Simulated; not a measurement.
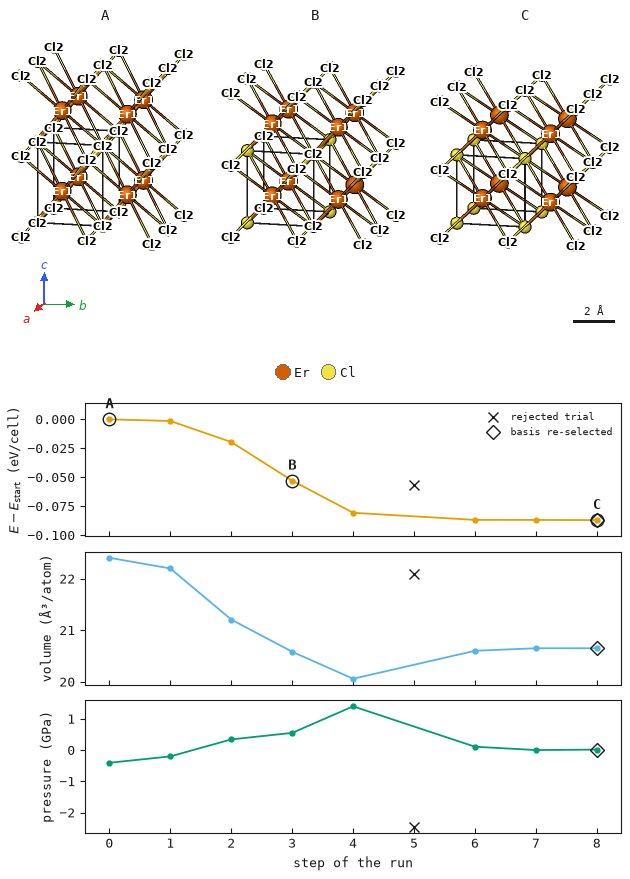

Frames of a relaxation of crystalline ErCl (a generated structure, set up in P4/mmm), marked on the history of the run. A ball-and-stick model of the cell of the calculation, repeated 2 × 2 × 2 with one cell outlined, seen slightly off an axis.

These are results of DFT PBE, scalar-relativistic, plane waves, PAW; 4f electrons in the core of a trivalent norm-conserving potential, not measurements.

The input:
```yaml
crystal:
  lattice:
    - [3.3150929259, 0.0, 0.0]
    - [0.0, 3.3150929259, 0.0]
    - [0.0, 0.0, 4.0778194485]
  atoms:
    - { symbol: Er, position: [0.5, 0.5, 0.5] }
    - { symbol: Cl, position: [0.0, 0.0, 0.0] }
basis:
  ecutwfc: 770
kpoints:
  mp_grid: { grid: [16, 16, 14] }
hamiltonian:
  xc: pbe
  pseudopotentials:
    kind: paw
    paw: { Er: "pseudopotentials/pbe/nc/lanthanide_3plus/Er.nc.paw" }
scf:
  occupations: { method: gaussian, width: 0.1 }
output:
  forces: true
  stress: true
  eigenvalues: true
relax:
  adjacent_minimum: "off"
  f_tol: 0.01
  max_steps: 80
  cell: { stress_tol: 0.05 }
```

Command:
```bash
dft run input.yaml --threads 1 --pin off --max-ram 2560MiB --backend cpu --events-out ev --progress --plain --runs-dir out
```

Describe the path.

After 6 accepted moves (8 points after the start) the energy has fallen by 86.9 meV per cell of the calculation. All forces vanish by symmetry, so only the cell relaxes. The pressure goes from −0.40 to 0.02 GPa. The line search rejected the trial step at point 5 of the run. At 1 point the geometry stayed and the basis and grid were re-selected for the new cell (energy shift of 0.2 meV per cell of the calculation at most each time). The atoms keep their places relative to the cell (all moves are under 0.005 Å). Cell: a = b 3.315 → 3.458 Å (+4.3 %), c 4.078 → 3.455 Å (−15.3 %). Volume −7.8 %. Among the contacts that change: Er1–Er1 4.078 → 3.455 Å, Er1–Er1 (another image) 3.315 → 3.458 Å, Er1–Cl2 3.107 → 2.994 Å. The space group (tolerance 0.01 Å) goes from P4/mmm (No. 123) to Pm-3m (No. 221). From step 0 to 3: volume −8.1 %, energy −52.9 meV per cell of the calculation. From step 3 to 8: volume +0.3 %, energy −34.0 meV per cell of the calculation.

Time and hardware: the PBE cell relaxation behind this (2 atoms in its input) took 9 min of wall time on one thread of Intel Xeon at 2.5 GHz (Skylake/Cascade Lake), with a peak memory of 0.75 GiB. The host was shared, and the program was a development build.
